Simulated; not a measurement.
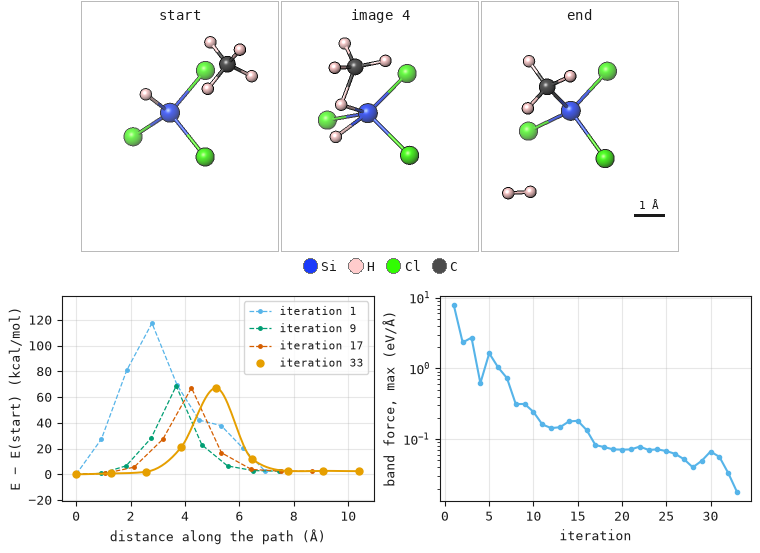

A nudged-elastic-band calculation for CH₅Cl₃Si, made up of SiHCl3 and CH$_{4}$. Images are numbered from 0 (start) to 8 (end). The plot follows the band through its iterations. The picture is a ball-and-stick view, seen from a free direction.

Level of theory: RKS PBE-D4/def2-SVP. Settings: 7 movable images; climbing image; force threshold 0.03 eV/Å; iteration limit 60; starting path through a guess of the saddle point.

> How did the profile develop, and is the result final?

The result is final at these settings. The band converged in 33 iterations. The largest component of the band force went from 7.8 to 0.018 eV/Å. The climbing image converged on the top of the path. Its vibrational analysis gives one imaginary mode (1281i cm⁻¹), as a transition state must have. The first iteration put the highest image at 117.4 kcal/mol. The energy climbs by 67.1 kcal/mol to image 4 and then falls by 64.7 kcal/mol, so the end point sits at +2.4 kcal/mol.

Limits of the set-up: the start holds two separate molecules, 3.0 Å apart at their closest, whose relative position is a soft coordinate.

Cost: 8.4 min on 2 threads of Arm Neoverse V1, with other jobs on the host, peak memory 0.16 GiB.
